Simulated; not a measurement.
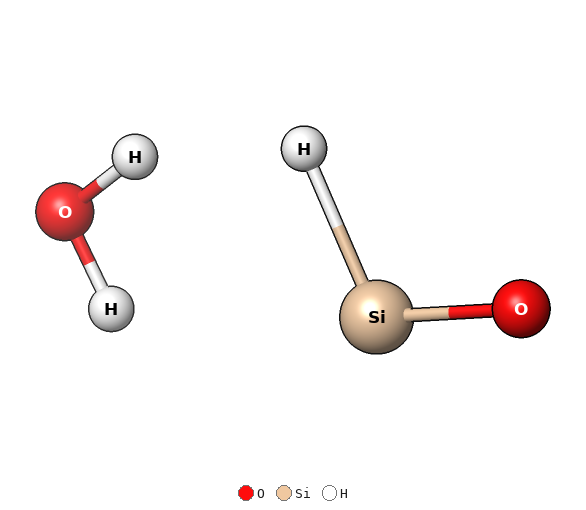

Charge −1, singlet. Computed geometry: PBE0-D4/def2-TZVPD optimisation. No frequency run is at hand to confirm it as a minimum. Level of theory: RKS PBE0-D4/def2-TZVPPD.

Predict the main results.

The species is H₃O₂Si⁻.
- HOMO energy (Kohn–Sham orbital): −0.61 eV

The PBE0-D4/def2-TZVPPD run behind this (6 atoms in its input) needed 1.9 s on 2 threads of Arm Neoverse V2. The host was shared with other jobs. The program was a development build.
